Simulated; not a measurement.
# Al(100) / 1 layer LiF / Fe(100): current against voltage, part 2 of 3

How does Al(100) / 1 layer LiF / Fe(100) conduct as the bias rises, and where does the voltage fall?

unnamed code; plane-wave DFT, PBE+D3(BJ), PAW files, collinear spin; relaxation of a short slab with its lowest layers held; PAW set soft_1 (the session's first sound run).

So far. Step 2 (Relaxing the junction's middle): One spacing between layers goes from 2.90 Å at the start to 2.13 Å. The largest force component on a free atom ends at 0.019 eV/Å, under the tolerance of 0.03, after 16 steps.

### Step 3. The bias sweep

This step: plane-wave DFT, PBE, PAW files, collinear spin; density and current solved under bias between two reservoirs (Landauer), middle relaxed in a short slab, bulk layers laid on; PAW set soft_1.

System of this step: Al(100) / 1 layer LiF / Fe(100). The cell holds 30 atoms: 13 Al, 1 F, 1 Li and 15 Fe. Its edges and angles: a = 2.862 Å, b = 2.862 Å, c = 63.612 Å, α = 90.0°, β = 90.0°, γ = 90.0°. It derives from LiF and Al and Fe. Regions: left lead, 13 atoms (13 Al); barrier, 2 atoms (1 F and 1 Li); right lead, 15 atoms (15 Fe). Vacuum lies along c.

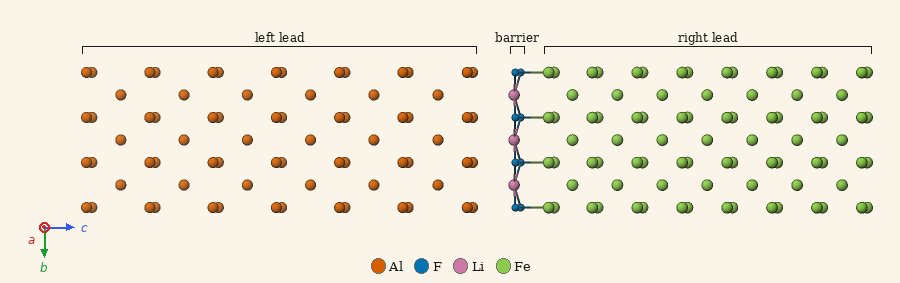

The cell of this step (aluminium orange, fluorine blue, lithium pink, iron green). 1×3×1 cells are drawn. Some periodic images of atoms are drawn too.

input.yaml

```yaml
crystal:
  lattice:
    - [2.862347037, 0.0, 0.0]
    - [0.0, 2.862347037, 0.0]
    - [0.0, 0.0, 63.6117516924]
  atoms:
    - { symbol: Al, position: [0.0, 0.0, 0.11004256] }
    - { symbol: Al, position: [0.5, 0.5, 0.1418603444] }
    - { symbol: Al, position: [0.0, 0.0, 0.1736781287] }
    - { symbol: Al, position: [0.5, 0.5, 0.2054959131] }
    - { symbol: Al, position: [0.0, 0.0, 0.2373136975] }
    - { symbol: Al, position: [0.5, 0.5, 0.2691314819] }
    - { symbol: Al, position: [0.0, 0.0, 0.3009492663] }
    - { symbol: Al, position: [0.5, 0.5, 0.3327670507] }
    - { symbol: Al, position: [0.0, 0.0, 0.3645848351] }
    - { symbol: Al, position: [0.5, 0.5, 0.3964026195] }
    - { symbol: Al, position: [0.0, 0.0, 0.4282204039] }
    - { symbol: Al, position: [0.5, 0.5, 0.4609576911] }
    - { symbol: Al, position: [0.0, 0.0, 0.4930290197] }
    - { symbol: F, position: [0.0, 0.0, 0.541451855] }
    - { symbol: Li, position: [0.5, 0.5, 0.5374633459] }
    - { symbol: Fe, position: [0.0, 0.0, 0.5749700441], spin: 3.0 }
    - { symbol: Fe, position: [0.5, 0.5, 0.5962010888], spin: 3.0 }
    - { symbol: Fe, position: [0.0, 0.0, 0.6187977312], spin: 3.0 }
    - { symbol: Fe, position: [0.5, 0.5, 0.6413943736], spin: 3.0 }
    - { symbol: Fe, position: [0.0, 0.0, 0.663991016], spin: 3.0 }
    - { symbol: Fe, position: [0.5, 0.5, 0.6865876584], spin: 3.0 }
    - { symbol: Fe, position: [0.0, 0.0, 0.7091843008], spin: 3.0 }
    - { symbol: Fe, position: [0.5, 0.5, 0.7317809432], spin: 3.0 }
    - { symbol: Fe, position: [0.0, 0.0, 0.7543775856], spin: 3.0 }
    - { symbol: Fe, position: [0.5, 0.5, 0.776974228], spin: 3.0 }
    - { symbol: Fe, position: [0.0, 0.0, 0.7995708704], spin: 3.0 }
    - { symbol: Fe, position: [0.5, 0.5, 0.8221675128], spin: 3.0 }
    - { symbol: Fe, position: [0.0, 0.0, 0.8447641552], spin: 3.0 }
    - { symbol: Fe, position: [0.5, 0.5, 0.8673607976], spin: 3.0 }
    - { symbol: Fe, position: [0.0, 0.0, 0.88995744], spin: 3.0 }
magnetization:
  spin_polarized: true
kpoints:
  mp_grid: { grid: [7, 7, 1] }
hamiltonian:
  xc: pbe
  pseudopotentials: { kind: paw, paw: { folder: soft_1 } }
scf:
  occupations: { method: fermi_dirac, width: 0.1 }
  max_iter: 80
output:
  current_voltage:
    leads: [[4, 6], [23, 25]]
    bias: [0.5, -0.5, 1.0, -1.0]
    kmesh: [20, 20]
    de: 0.036
    electrode_ends: [12, 15]
  write_potential: true
  write_density: true
  volumetric_format: npy
  elf: true
```

The run is started by

```
$ dft run input.yaml --threads 4 --pin off --max-ram 15360MiB --backend cpu --events-out ev --progress --plain --runs-dir out
```

Numbers of over 12 decimals in the logs are rounded to 6 here.

Output:

```text
[...]
Crystal: 30 atoms, lattice volume = 521.173 Å³
Basis set: ecut = 420 eV, 10169 PW (Γ)
Bands: 201, of which v1, the nominal top of the filled ones, is band 145 counted from 1 (144 counted from 0)
Symmetry: 8 space group operations
[...]
k-points: 10 of 49
[...]
Starting moments: Σ|m| = 45 μB on 15 of 30 sites
[...]
SCF iter   1: F=—  HF=-75204.971401 eV  |F-HF|=—  |Δ(HF+E_count)|=         —  Δρ=4.14e-2 (↑4.14e-2 ↓3.46e-2)  dr2=4.16e2  dr2_m=4.11e0  M=36.322 μB ∫|m|=36.853 μB  β_m=0.30  ethr=3.10e-3  ⟨swp⟩=8.6  Hψ=18683  notcnv=0  defer=94
[...]
SCF iter  17: F=-75207.780380 eV  HF=-75207.780380 eV  |F-HF|=3.01e-9  |Δ(HF+E_count)|=   1.15e-9  Δρ=2.75e-7 (↑2.75e-7 ↓1.90e-7)  dr2=5.65e-9  dr2_m=6.38e-11  M=35.618 μB ∫|m|=37.408 μB  ethr=2.44e-11  ⟨swp⟩=13.6  Hψ=17553  notcnv=0
SCF 1 converged in 17 iterations: F = -75207.780380 eV  dr2 = 5.65e-9
[...]
bias +0 V, iteration  1: dr2 2.62e-1 eV, mean Fermi level 8.6610 eV
bias +0 V, iteration  2: dr2 1.47e-1 eV, mean Fermi level 8.6612 eV
bias +0 V, iteration  3: dr2 2.86e-3 eV, mean Fermi level 8.6548 eV
bias +0 V, iteration  4: dr2 1.02e-3 eV, mean Fermi level 8.6576 eV
bias +0 V, iteration  5: dr2 9.86e-4 eV, mean Fermi level 8.6566 eV
bias +0 V, iteration  6: dr2 6.24e-4 eV, mean Fermi level 8.6577 eV
bias +0 V, iteration  7: dr2 1.96e-4 eV, mean Fermi level 8.6570 eV
bias +0 V, iteration  8: dr2 3.42e-5 eV, mean Fermi level 8.6572 eV
bias +0 V, iteration  9: dr2 1.70e-4 eV, mean Fermi level 8.6571 eV
bias +0 V, iteration 10: dr2 3.04e-5 eV, mean Fermi level 8.6573 eV
bias +0 V, iteration 11: dr2 3.16e-5 eV, mean Fermi level 8.6573 eV
bias +0 V, iteration 12: dr2 4.84e-6 eV, mean Fermi level 8.6572 eV
bias +0 V, iteration 13: dr2 4.93e-6 eV, mean Fermi level 8.6572 eV
bias +0 V, iteration 14: dr2 1.38e-6 eV, mean Fermi level 8.6573 eV
bias +0 V, iteration 15: dr2 1.36e-7 eV, mean Fermi level 8.6573 eV
bias +0 V, iteration 16: dr2 4.69e-8 eV, mean Fermi level 8.6573 eV
bias +0.5 V, iteration  1: dr2 3.21e2 eV, mean Fermi level 8.7816 eV
bias +0.5 V, iteration  2: dr2 2.87e1 eV, mean Fermi level 8.6859 eV
bias +0.5 V, iteration  3: dr2 1.68e0 eV, mean Fermi level 8.6550 eV
bias +0.5 V, iteration  4: dr2 8.72e-2 eV, mean Fermi level 8.6407 eV
bias +0.5 V, iteration  5: dr2 7.87e-2 eV, mean Fermi level 8.6357 eV
bias +0.5 V, iteration  6: dr2 6.38e-2 eV, mean Fermi level 8.6477 eV
bias +0.5 V, iteration  7: dr2 1.06e-3 eV, mean Fermi level 8.6401 eV
bias +0.5 V, iteration  8: dr2 1.81e-3 eV, mean Fermi level 8.6400 eV
bias +0.5 V, iteration  9: dr2 3.54e-3 eV, mean Fermi level 8.6396 eV
bias +0.5 V, iteration 10: dr2 5.71e-4 eV, mean Fermi level 8.6408 eV
bias +0.5 V, iteration 11: dr2 1.04e-4 eV, mean Fermi level 8.6405 eV
bias +0.5 V, iteration 12: dr2 4.65e-5 eV, mean Fermi level 8.6408 eV
bias +0.5 V, iteration 13: dr2 4.30e-5 eV, mean Fermi level 8.6406 eV
bias +0.5 V, iteration 14: dr2 2.02e-5 eV, mean Fermi level 8.6407 eV
bias +0.5 V, iteration 15: dr2 4.00e-6 eV, mean Fermi level 8.6407 eV
bias +0.5 V, iteration 16: dr2 2.12e-6 eV, mean Fermi level 8.6407 eV
bias +0.5 V, iteration 17: dr2 1.03e-6 eV, mean Fermi level 8.6407 eV
bias +0.5 V, iteration 18: dr2 5.81e-7 eV, mean Fermi level 8.6407 eV
bias +0.5 V, iteration 19: dr2 2.07e-7 eV, mean Fermi level 8.6407 eV
bias +0.5 V, iteration 20: dr2 1.71e-7 eV, mean Fermi level 8.6407 eV
bias +0.5 V, iteration 21: dr2 2.17e-8 eV, mean Fermi level 8.6407 eV
bias -0.5 V, iteration  1: dr2 1.46e-2 eV, mean Fermi level 8.6736 eV
bias -0.5 V, iteration  2: dr2 1.06e-2 eV, mean Fermi level 8.6747 eV
bias -0.5 V, iteration  3: dr2 1.54e-3 eV, mean Fermi level 8.6745 eV
[...]
bias -1 V, iteration  3: dr2 7.00e-3 eV, mean Fermi level 8.6921 eV
bias -1 V, iteration  4: dr2 7.14e-4 eV, mean Fermi level 8.6913 eV
bias -1 V, iteration  5: dr2 7.74e-4 eV, mean Fermi level 8.6921 eV
bias -1 V, iteration  6: dr2 1.74e-4 eV, mean Fermi level 8.6914 eV
bias -1 V, iteration  7: dr2 4.89e-5 eV, mean Fermi level 8.6915 eV
bias -1 V, iteration  8: dr2 3.67e-5 eV, mean Fermi level 8.6916 eV
bias -1 V, iteration  9: dr2 1.39e-5 eV, mean Fermi level 8.6915 eV
bias -1 V, iteration 10: dr2 2.25e-6 eV, mean Fermi level 8.6916 eV
bias -1 V, iteration 11: dr2 8.99e-7 eV, mean Fermi level 8.6915 eV
bias -1 V, iteration 12: dr2 6.58e-7 eV, mean Fermi level 8.6915 eV
bias -1 V, iteration 13: dr2 4.40e-7 eV, mean Fermi level 8.6915 eV
bias -1 V, iteration 14: dr2 4.07e-8 eV, mean Fermi level 8.6915 eV
transmission: 464 of 4620 steps passed
transmission: 927 of 4620 steps passed
[...]
transmission: 4620 of 4620 steps passed
[...]
SCF converged after 17 iterations
Magnetization: 35.6178 μB (162.3089 up, 126.6911 down)
Absolute magnetization: 37.4096 μB (∫|ρ↑−ρ↓|, with the PAW one-centre terms)
[...]
Per-site moments (μB) at R_I (Å): [(1.800071907848674e-5, 1.180718), (1.0893453369517252e-5, 1.180718), (-1.338321078957997e-5, 1.180718), (-2.7359144814380604e-5, 1.180718), (-6.723948836730134e-5, 1.180718), (-8.894739532836717e-5, 1.180718), (-0.000133833, 1.180718), (-0.000112997, 1.180718), (-0.000160948, 1.180718), (-6.360395416151719e-5, 1.180718), (8.731797813688262e-5, 1.180718), (-0.000189133, 1.180718), (- [...]
Free energy (F): -75207.780380 eV
[...]
Internal energy: -75207.101994 eV  (E = F + TS)
E sigma→0 (E₀):  -75207.441187 eV
Entropy (-TS):   -0.678386 eV (-22.613 meV/atom)
Fermi energy:    8.658161 eV
[...]
--- Band table (eV; the first three rows and the last of 20) ---
  k-point 0 ↑: bands = [... 141 lower, 7.6124, 7.6702, 7.6839, 7.7552, 7.8550, 7.8767, 7.8767, 7.9254, ... 52 higher]
  k-point 1 ↑: bands = [... 141 lower, 7.6271, 7.6372, 7.6753, 7.6965, 7.7009, 7.8393, 7.9007, 7.9383, ... 52 higher]
  k-point 2 ↑: bands = [... 141 lower, 7.4319, 7.4350, 7.4945, 7.5056, 7.5460, 7.6041, 7.6734, 7.6849, ... 52 higher]
  k-point 9 ↓: bands = [... 141 lower, 9.8362, 9.8417, 10.1226, 10.1359, 10.2179, 10.2639, 10.2704, 10.2978, ... 52 higher]
--- Current–voltage curve ---
  leads      : [4, 6] from 7.00 to 27.24 and [23, 25] from 37.93 to 56.61 Å, reservoirs outside 19.88 and 44.72
  electrodes : end at 31.36 and 36.57 Å
  density    : 246 bands, filled at a thermal energy of 1.000e-1 eV; current at 300 K
  bias (V)   current (A)   every other point   every other energy   edges, levels   drop (V)   electrons moved   misfit (meV)   iterations
        +0      0.0000e0            0.0000e0             0.0000e0        0.0000e0     +0.000            0.00e0           49.9   16
      +0.5     1.2188e-6           1.2239e-6            1.2129e-6       1.5980e-8     +0.492           8.46e-3           50.4   21
      -0.5    -1.6836e-6          -1.7296e-6           -1.6815e-6       5.8666e-9     -0.483          -8.42e-3           49.2   12
        +1     2.1777e-6           2.1328e-6            2.1783e-6       4.1664e-9     +0.986           1.69e-2           50.7   15
        -1    -4.3802e-6          -4.2194e-6           -4.3786e-6       1.3080e-7     -0.949          -1.65e-2           45.4   14
  At 0 V the conductance is 3.0399e-6 S, 3.7103e13 S/m².
```

The job ended after 56 min (4 threads of Arm Neoverse V1, shared host; peak memory 4.5 GiB).

This step gave:

```
free energy                 : -75207.7804 eV
energy at zero smearing     : -75207.4412 eV
Fermi energy                : 8.658 eV
magnetization               : 35.62 μB
absolute magnetization      : 37.41 μB
conductance at 0 V          : 3.71e13 S/m²
conductance at 0 V per cell : 0.03923 G₀
current at 0.5 V            : 1.22e-6 A
voltage drop at 0.5 V       : 0.4924 V
current at -0.5 V           : -1.68e-6 A
voltage drop at -0.5 V      : -0.4825 V
current at 1 V              : 2.18e-6 A
voltage drop at 1 V         : 0.9865 V
current at -1 V             : -4.38e-6 A
voltage drop at -1 V        : -0.9486 V
cell area                   : 8.193 Å²
```

Cell area 8.193 Å². Table of current through one cell by bias:

| bias (V) | I (μA) | current ampere up (μA) | current_ampere down (μA) |
| --- | --- | --- | --- |
| -1.000 | -4.38 | -3.28 | -1.10 |
| -0.500 | -1.68 | -1.23 | -0.454 |
| 0.000 | 0 | 0 | 0 |
| 0.500 | 1.22 | 0.996 | 0.223 |
| 1.000 | 2.18 | 1.83 | 0.343 |

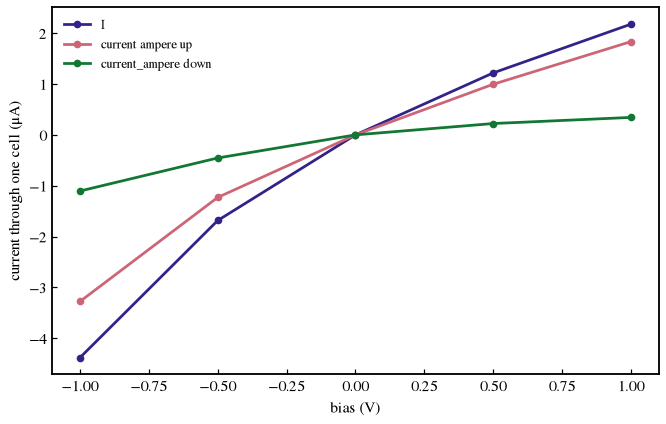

Current through one cell against bias.

Curves for up to five of the biases; the window between the two Fermi levels is ±V/2. Table of transmission per spin, zone mean, spin up by energy, zero at the mean Fermi level; read off at these points:

| energy (eV) | 0 V | 0.5 V | -0.5 V | 1 V | -1 V |
| --- | --- | --- | --- | --- | --- |
| -0.60 | - | - | - | 0.0294 | 0.193 |
| -0.40 | - | 0.0458 | 0.0730 | 0.0328 | 0.109 |
| -0.32 | - | 0.0402 | 0.0865 | 0.0399 | 0.0937 |
| -0.20 | 0.0553 | 0.0437 | 0.0688 | 0.0434 | 0.102 |
| -0.11 | 0.0789 | 0.0433 | 0.0599 | 0.0423 | 0.0803 |
| 0.00 | 0.0546 | 0.0507 | 0.0656 | 0.0431 | 0.0770 |
| 0.11 | 0.0542 | 0.0614 | 0.0628 | 0.0451 | 0.0732 |
| 0.20 | 0.0651 | 0.0535 | 0.0636 | 0.0506 | 0.0725 |
| 0.36 | - | 0.0557 | 0.0631 | 0.0770 | 0.0736 |
| 0.40 | - | 0.0579 | 0.0717 | 0.0545 | 0.0734 |
| 0.50 | - | 0.0656 | 0.0762 | 0.0567 | 0.0728 |
| 0.60 | - | - | - | 0.0583 | 0.0717 |
| 0.72 | - | - | - | 0.0707 | 0.0810 |

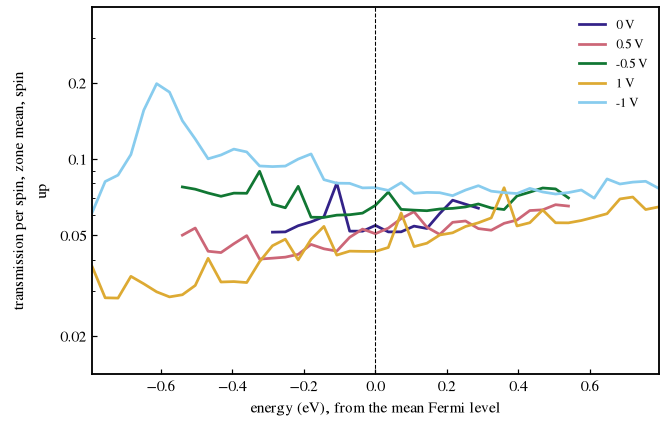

Transmission per spin, zone mean, spin up, plotted against energy.

Curves for up to five of the biases; the window between the two Fermi levels is ±V/2. Table of transmission per spin, zone mean, spin down by energy, zero at the mean Fermi level; read off at these points:

| energy (eV) | 0 V | 0.5 V | -0.5 V | 1 V | -1 V |
| --- | --- | --- | --- | --- | --- |
| -0.792 | - | - | - | 0.0121 | 0.0175 |
| -0.648 | - | - | - | 0.0109 | 0.0162 |
| -0.504 | - | 0.0139 | 0.0235 | 0.0137 | 0.0190 |
| -0.360 | - | 0.0154 | 0.0385 | 0.0207 | 0.0222 |
| -0.216 | 0.0129 | 0.0227 | 0.0407 | 0.00552 | 0.0358 |
| -0.108 | 0.0368 | 0.0354 | 0.0236 | 0.00443 | 0.0300 |
| -0.072 | 0.0254 | 0.0208 | 0.0219 | 0.00325 | 0.0308 |
| 0.000 | 0.0249 | 0.00659 | 0.0213 | 0.00370 | 0.0300 |
| 0.072 | 0.0197 | 0.00550 | 0.0179 | 0.00263 | 0.0301 |
| 0.108 | 0.0436 | 0.00731 | 0.0196 | 0.00360 | 0.0377 |
| 0.216 | 0.00781 | 0.00407 | 0.0186 | 0.00613 | 0.0242 |
| 0.360 | - | 0.00431 | 0.0681 | 0.0144 | 0.0244 |
| 0.504 | - | 0.00769 | 0.0124 | 0.0133 | 0.0384 |
| 0.648 | - | - | - | 0.0175 | 0.00797 |
| 0.792 | - | - | - | 0.0248 | 0.00436 |

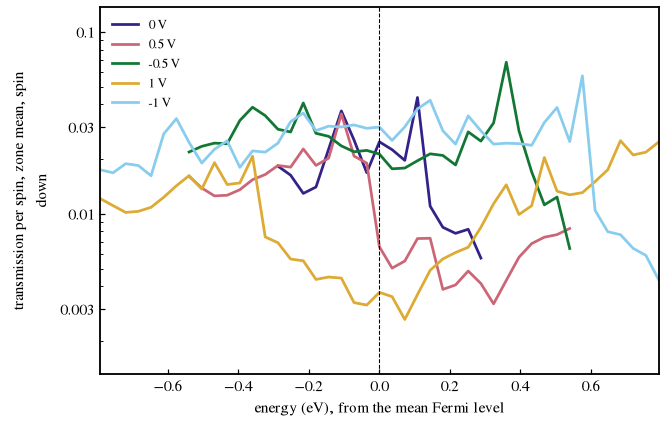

Transmission per spin, zone mean, spin down, plotted against energy.

The open channels of the leads at 0 V, zone mean by energy, zero at the Fermi level:

| energy (eV) | channels left up | channels_left down | channels right up | channels_right down |
| --- | --- | --- | --- | --- |
| -0.288 | 1.54 | 1.54 | 2.23 | 1.40 |
| -0.252 | 1.57 | 1.57 | 2.10 | 1.09 |
| -0.216 | 1.55 | 1.55 | 2.21 | 1.04 |
| -0.180 | 1.55 | 1.55 | 2.21 | 1.02 |
| -0.144 | 1.55 | 1.55 | 2.10 | 0.995 |
| -0.108 | 1.53 | 1.53 | 2.13 | 0.985 |
| -0.072 | 1.57 | 1.57 | 2.08 | 0.965 |
| -0.036 | 1.57 | 1.57 | 2.06 | 0.955 |
| 0.000 | 1.61 | 1.61 | 1.96 | 0.915 |
| 0.036 | 1.62 | 1.62 | 1.82 | 0.825 |
| 0.072 | 1.64 | 1.64 | 1.75 | 0.82 |
| 0.108 | 1.71 | 1.71 | 1.58 | 0.815 |
| 0.144 | 1.67 | 1.67 | 1.43 | 0.815 |
| 0.180 | 1.70 | 1.70 | 1.29 | 0.835 |
| 0.216 | 1.72 | 1.72 | 1.20 | 0.895 |
| 0.252 | 1.70 | 1.70 | 1.12 | 0.915 |
| 0.288 | 1.72 | 1.72 | 1.09 | 0.885 |

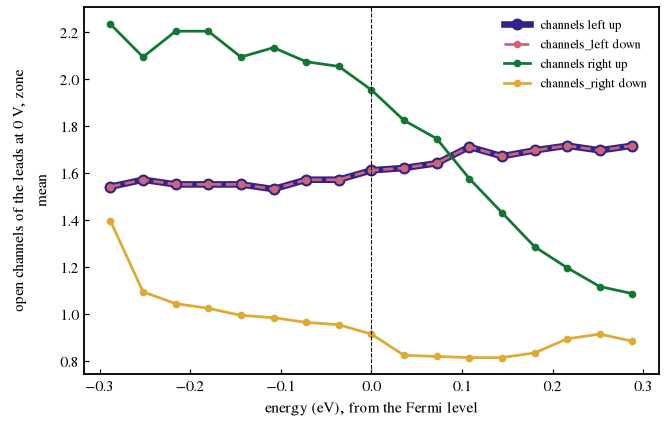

Open channels of the leads at 0 V, zone mean, plotted against energy.

[end of part 2 of 3]

[Logs are printed without paths, hosts, clocks, repeated set-up lines and the standing remarks that a program may print on its own settings, such as how far it seeks lower states.]

[Hosts, paths, dates, database ids (printed as entryN), source tags and the programs' standing remarks are cut or masked in the printed files.]
